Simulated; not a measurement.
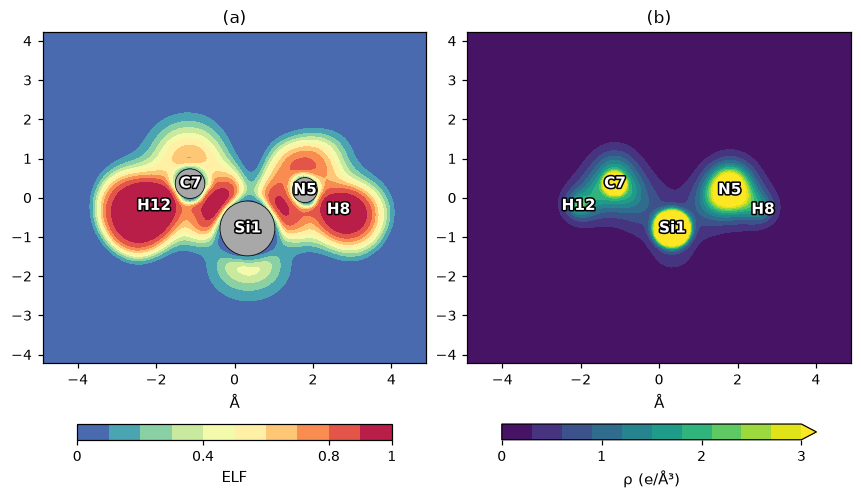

Figure 1: CH7NSi···HF. (a) electron localisation function; (b) electron density on the plane of atoms N5, Si1 and C7. Grey discs cover the atomic cores in the ELF map.

The product side of a reaction path; geometry: PBE0-D4/def2-TZVP.

These are results of an electronic-structure code, RKS PBE0-D4/def2-TZVPP, not measurements.

```xyz
12

Si   -0.8203    0.5187    0.0862
F     1.0713   -2.3975   -0.1439
H    -1.9839   -0.2389   -0.4390
H    -1.3195    1.7888    0.6877
N    -0.0929   -0.5355    1.2956
H     0.6425   -1.7518    0.4235
C     0.4509    0.8715   -1.2194
H    -0.7459   -0.9678    1.9370
H     0.6543   -0.1227    1.8406
H     1.3006    1.4190   -0.8032
H     0.8207   -0.0636   -1.6455
H     0.0223    1.4799   -2.0194
```

Q: Interpret the plot.

A:
- Atoms in the plane: Si, N, C and H.
- Si–N (1.76 Å): ρ at the midpoint is about 1.1 e/Å³; the ELF peaks at about 0.90 between the atoms (a shared but strongly polarised pair).
- C–Si (1.86 Å): the density is about 1 e/Å³ at the midpoint; the ELF peaks at about 0.95 between the atoms (a covalent bond).
- N–H (1.01 Å): ρ at the midpoint is about 2.9 e/Å³; the ELF climbs to about 1 towards the hydrogen, as it does in any bond to H (a covalent bond by its length).
- C–H (1.09 Å): the density is about 1.9 e/Å³ at the midpoint; the ELF climbs to about 1 towards the hydrogen: an ordinary covalent bond to hydrogen.

The PBE0-D4/def2-TZVPP run behind this (12 atoms in its input) took 2.8 s (wall time) on 4 threads of Arm Neoverse V1. Command: `dft run in.yaml --threads 4 --pin off --events-out ev --progress --plain --max-ram 9574MiB`. The host was shared with other jobs. The program was a development build.
